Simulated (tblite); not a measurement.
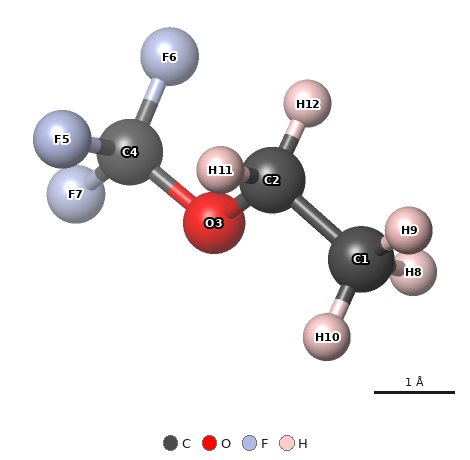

The starting structure (ball-and-stick view, seen at a tilt; atoms are numbered from 1 in the order of the input). Bond lengths as drawn: C–C 1.53 Å, C–F 1.33 to 1.35 Å, C–H 1.09 to 1.10 Å and C–O 1.42 to 1.43 Å.

**Geometry relaxation, with input and output: C3H5F3O**

- system: C3H5F3O
- method: GFN2-xTB geometry optimisation, gas phase (tblite 0.8.0)

It belongs to a series of runs on one base structure; here: H on C replaced by OCF3.

## The input
```
{"job": {"kind": "relax", "xc": "GFN2-xTB", "basis": "xTB"}, "charge": 0, "multiplicity": 1}
C      1.807300     0.060600    -0.212500
C      0.291900     0.059800    -0.432100
O     -0.322100    -0.095400     0.846700
C     -1.738500    -0.098600     0.700200
F     -2.168100     1.047100     0.169900
F     -2.127600    -1.137600    -0.072300
F     -2.296700    -0.243600     1.922200
H      2.132300    -0.861000     0.270900
H      2.330600     0.172000    -1.162300
H      2.086400     0.882700     0.456800
H     -0.014800     0.994800    -0.892100
H      0.020500    -0.781500    -1.077200
```

The first line tells a small driver script what to run in tblite; the rest is the geometry in Å.

Hardware: 1 CPU thread, shared host.

Launched with:
```bash
OMP_NUM_THREADS=1 python <driver script> task.json out
```

## Output
```
step      E/eV     max force
  0    -741.53275    3.162
  1    -741.74817    0.897
  2    -741.76962    0.605
  3    -741.77470    0.205
  4    -741.77887    0.155
  5    -741.78093    0.162
  6    -741.78224    0.141
  7    -741.78348    0.113
  8    -741.78447    0.115
  9    -741.78520    0.067
 10    -741.78580    0.070
 11    -741.78657    0.109
 12    -741.78762    0.153
 13    -741.78872    0.125
 14    -741.78955    0.067
 15    -741.79012    0.056
 16    -741.79060    0.079
 17    -741.79096    0.061
 18    -741.79115    0.028
 19    -741.79124    0.025
 20    -741.79131    0.036
 21    -741.79136    0.030
 22    -741.79141    0.017
 23    -741.79145    0.017
 24    -741.79149    0.017
 25    -741.79152    0.013
 26    -741.79153    0.008
```

## Trajectory as extended XYZ (Å, eV, eV/Å), 9 of the 27 frames kept, from step=0 to step=26
```
12
Properties=species:S:1:pos:R:3:forces:R:3 step=0 energy=-741.53275
C     1.8073    0.0606   -0.2125    0.0410   0.1780   0.2860
C     0.2919    0.0598   -0.4321    1.0100  -0.3010   0.0020
O    -0.3221   -0.0954    0.8467   -3.1390   0.0550  -0.3800
C    -1.7385   -0.0986    0.7002    2.5470  -0.4330   1.1620
F    -2.1681    1.0471    0.1699   -0.1540  -0.5750   0.0680
F    -2.1276   -1.1376   -0.0723   -0.0830   0.8560   0.4450
F    -2.2967   -0.2436    1.9222    0.3970   0.1180  -1.1820
H     2.1323   -0.8610    0.2709   -0.1510   0.0330  -0.1390
H     2.3306    0.1720   -1.1623   -0.1520  -0.0010   0.1260
H     2.0864    0.8827    0.4568   -0.1110  -0.1450  -0.2560
H    -0.0148    0.9948   -0.8921   -0.1280   0.2200  -0.0870
H     0.0205   -0.7815   -1.0772   -0.0770  -0.0050  -0.0460
12
Properties=species:S:1:pos:R:3:forces:R:3 step=3 energy=-741.77470
C     1.8089    0.0624   -0.2029   -0.0260  -0.0090   0.0720
C     0.3096    0.0556   -0.4341    0.0130  -0.0070  -0.0050
O    -0.3791   -0.0939    0.8380    0.2010   0.0180  -0.0380
C    -1.6861   -0.1059    0.7205    0.0320   0.0240  -0.0700
F    -2.1746    1.0280    0.1712   -0.1230  -0.1160  -0.0490
F    -2.1333   -1.1134   -0.0611   -0.1370   0.1190   0.0000
F    -2.2836   -0.2416    1.8954    0.1410  -0.0190   0.0190
H     2.1280   -0.8617    0.2670   -0.0340  -0.0750  -0.0040
H     2.3237    0.1721   -1.1565   -0.1040   0.0050   0.0870
H     2.0842    0.8825    0.4512    0.0000   0.0770   0.0010
H    -0.0161    0.9963   -0.8925    0.0200  -0.0240   0.0050
H     0.0196   -0.7811   -1.0782    0.0170   0.0060  -0.0180
12
Properties=species:S:1:pos:R:3:forces:R:3 step=6 energy=-741.78224
C     1.8074    0.0616   -0.1945    0.0120   0.0000   0.0070
C     0.3125    0.0549   -0.4354    0.0020   0.0040  -0.0150
O    -0.3696   -0.0922    0.8332   -0.1230  -0.0020  -0.0380
C    -1.6792   -0.1045    0.7170   -0.0310  -0.0060   0.0040
F    -2.1867    1.0178    0.1660   -0.0030   0.0530  -0.0080
F    -2.1466   -1.1024   -0.0616    0.0000  -0.0520  -0.0260
F    -2.2657   -0.2431    1.8969    0.1170   0.0000   0.0780
H     2.1238   -0.8686    0.2670   -0.0240   0.0020   0.0330
H     2.3137    0.1728   -1.1486    0.0130   0.0040  -0.0120
H     2.0836    0.8893    0.4515   -0.0160  -0.0130   0.0290
H    -0.0138    0.9945   -0.8928    0.0230   0.0150  -0.0300
H     0.0218   -0.7807   -1.0806    0.0300  -0.0070  -0.0230
12
Properties=species:S:1:pos:R:3:forces:R:3 step=10 energy=-741.78580
C     1.8069    0.0613   -0.1897   -0.0120   0.0020  -0.0130
C     0.3133    0.0556   -0.4401    0.0020   0.0080  -0.0420
O    -0.3767   -0.0913    0.8217    0.0500   0.0010  -0.0270
C    -1.6845   -0.1045    0.7136    0.0310   0.0010   0.0060
F    -2.1954    1.0190    0.1654   -0.0360  -0.0200   0.0560
F    -2.1556   -1.1038   -0.0628   -0.0360   0.0050   0.0550
F    -2.2379   -0.2438    1.9098   -0.0430   0.0040  -0.0240
H     2.1171   -0.8706    0.2736   -0.0080   0.0240   0.0160
H     2.3122    0.1733   -1.1449    0.0400  -0.0080   0.0240
H     2.0802    0.8893    0.4576   -0.0130  -0.0270   0.0180
H    -0.0077    0.9961   -0.8994    0.0100   0.0080  -0.0370
H     0.0293   -0.7812   -1.0867    0.0140   0.0030  -0.0320
12
Properties=species:S:1:pos:R:3:forces:R:3 step=13 energy=-741.78872
C     1.8046    0.0617   -0.1893    0.0340  -0.0030   0.0250
C     0.3140    0.0584   -0.4551    0.0350  -0.0030  -0.0320
O    -0.3768   -0.0905    0.8031   -0.0310   0.0070   0.0330
C    -1.6877   -0.1051    0.7127    0.1100   0.0090   0.0590
F    -2.2098    1.0181    0.1796   -0.0270   0.0010  -0.0180
F    -2.1697   -1.1069   -0.0502   -0.0320   0.0010  -0.0020
F    -2.2198   -0.2431    1.9187   -0.0480  -0.0180   0.0260
H     2.1084   -0.8657    0.2850   -0.0150  -0.0490  -0.0200
H     2.3237    0.1717   -1.1371    0.0400  -0.0010   0.0360
H     2.0730    0.8813    0.4690   -0.0180   0.0560  -0.0090
H     0.0008    1.0004   -0.9166   -0.0210  -0.0050  -0.0380
H     0.0405   -0.7809   -1.1016   -0.0280   0.0040  -0.0610
12
Properties=species:S:1:pos:R:3:forces:R:3 step=16 energy=-741.79060
C     1.8059    0.0616   -0.1861   -0.0040  -0.0020   0.0030
C     0.3173    0.0597   -0.4679   -0.0170  -0.0070   0.0160
O    -0.3758   -0.0888    0.7929    0.0040   0.0060  -0.0080
C    -1.6849   -0.1050    0.7170   -0.0790  -0.0040  -0.0060
F    -2.2212    1.0157    0.1878    0.0380   0.0010  -0.0040
F    -2.1815   -1.1067   -0.0407    0.0400   0.0060   0.0030
F    -2.2112   -0.2446    1.9266    0.0220  -0.0050   0.0200
H     2.1007   -0.8683    0.2901   -0.0100  -0.0210  -0.0150
H     2.3364    0.1706   -1.1272    0.0460   0.0030   0.0230
H     2.0660    0.8825    0.4752   -0.0170   0.0230  -0.0180
H     0.0044    1.0017   -0.9319   -0.0070  -0.0260  -0.0050
H     0.0449   -0.7792   -1.1177   -0.0160   0.0260  -0.0090
12
Properties=species:S:1:pos:R:3:forces:R:3 step=20 energy=-741.79131
C     1.8054    0.0612   -0.1852   -0.0060  -0.0010  -0.0030
C     0.3167    0.0595   -0.4712    0.0010   0.0010  -0.0070
O    -0.3766   -0.0878    0.7894    0.0040  -0.0030   0.0060
C    -1.6875   -0.1050    0.7183    0.0360   0.0020  -0.0010
F    -2.2215    1.0161    0.1904   -0.0030   0.0030  -0.0010
F    -2.1817   -1.1074   -0.0376   -0.0010  -0.0040  -0.0060
F    -2.2065   -0.2453    1.9312    0.0080   0.0030  -0.0080
H     2.0966   -0.8707    0.2903   -0.0090   0.0060   0.0040
H     2.3468    0.1705   -1.1204    0.0030   0.0000   0.0070
H     2.0610    0.8846    0.4750   -0.0140  -0.0060   0.0000
H     0.0045    0.9997   -0.9379   -0.0070   0.0080   0.0050
H     0.0440   -0.7761   -1.1244   -0.0130  -0.0080   0.0050
12
Properties=species:S:1:pos:R:3:forces:R:3 step=23 energy=-741.79145
C     1.8040    0.0609   -0.1855    0.0100   0.0010   0.0010
C     0.3161    0.0596   -0.4728    0.0030   0.0000  -0.0100
O    -0.3750   -0.0879    0.7886    0.0050   0.0010  -0.0050
C    -1.6851   -0.1050    0.7178   -0.0070  -0.0010   0.0060
F    -2.2214    1.0161    0.1911    0.0110  -0.0040  -0.0060
F    -2.1813   -1.1077   -0.0373    0.0100   0.0060  -0.0020
F    -2.2028   -0.2449    1.9310   -0.0020  -0.0020   0.0080
H     2.0939   -0.8704    0.2910   -0.0060  -0.0060   0.0100
H     2.3503    0.1705   -1.1172   -0.0030  -0.0010  -0.0140
H     2.0572    0.8842    0.4751   -0.0080   0.0050   0.0140
H     0.0036    1.0001   -0.9385   -0.0060   0.0070   0.0010
H     0.0418   -0.7761   -1.1251   -0.0080  -0.0080  -0.0020
12
Properties=species:S:1:pos:R:3:forces:R:3 step=26 energy=-741.79153
C     1.8039    0.0608   -0.1858   -0.0040   0.0010   0.0000
C     0.3159    0.0596   -0.4742   -0.0020   0.0000   0.0020
O    -0.3736   -0.0879    0.7883    0.0020   0.0020   0.0000
C    -1.6838   -0.1050    0.7181   -0.0030   0.0000   0.0000
F    -2.2195    1.0159    0.1906    0.0060  -0.0010   0.0000
F    -2.1793   -1.1074   -0.0378    0.0050   0.0010   0.0020
F    -2.2018   -0.2449    1.9312    0.0000  -0.0020   0.0000
H     2.0920   -0.8707    0.2921   -0.0030   0.0030   0.0010
H     2.3515    0.1705   -1.1171   -0.0060  -0.0010   0.0000
H     2.0544    0.8843    0.4762   -0.0020  -0.0030   0.0020
H     0.0022    1.0009   -0.9382    0.0030  -0.0050  -0.0040
H     0.0394   -0.7768   -1.1251    0.0040   0.0060  -0.0030
```

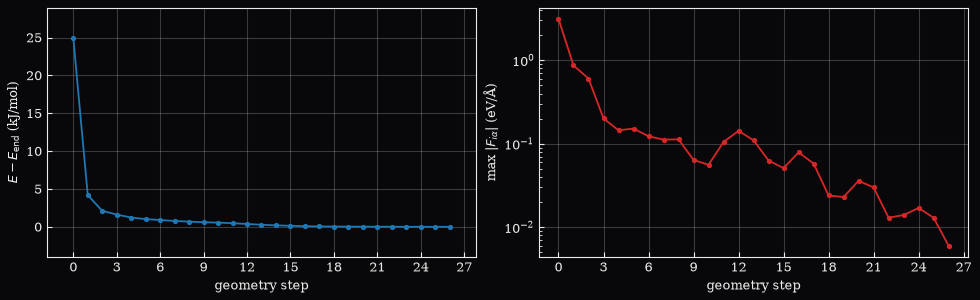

Progress of the relaxation, step by step (steps are counted from 0).

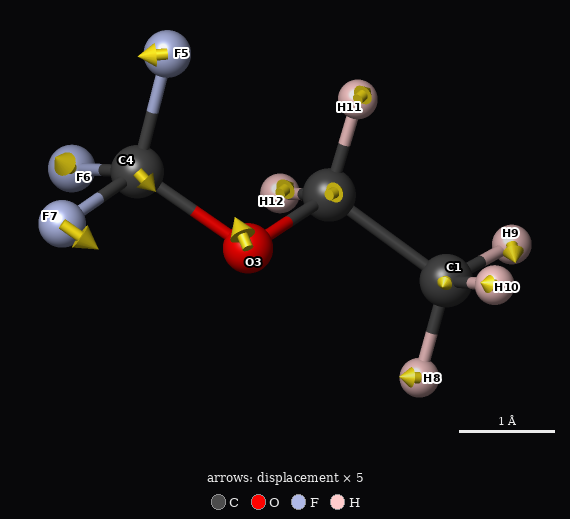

The starting structure with the displacements as yellow arrows, magnified 5 times (ball-and-stick view, seen at a tilt). The two geometries are laid on each other by the best rigid fit. The largest move after the best rigid fit is that of F7, 0.095 Å. By element the largest moves are F 0.095 Å, O 0.078 Å, C 0.058 Å, H 0.052 Å. Among the contacts that change: O3–C4 1.424 → 1.312 Å, C4–F7 1.351 → 1.326 Å, C2–O3 1.427 → 1.446 Å, C4–F5 1.334 → 1.350 Å. Among the angles that change: C2–O3–C4 109.6° → 115.5°, F5–C4–F6 109.9° → 104.6°, O3–C4–F6 110.3° → 114.0°. Over 26 geometry steps the energy falls by 25.0 kJ/mol. Largest force component: 3.1 eV/Å at the start, 0.006 eV/Å at the end. (Atoms are counted from 1 in the order of the input.)

## Results in brief

- outcome: converged
- total energy: −741.7915 eV
- peak memory: 0.18 GiB

Time and hardware: the GFN2-xTB geometry optimisation behind this (12 atoms in its input) took 0.2 s of wall time on one thread of Intel Xeon Platinum 8488C. The machine was shared, so the time is rough.
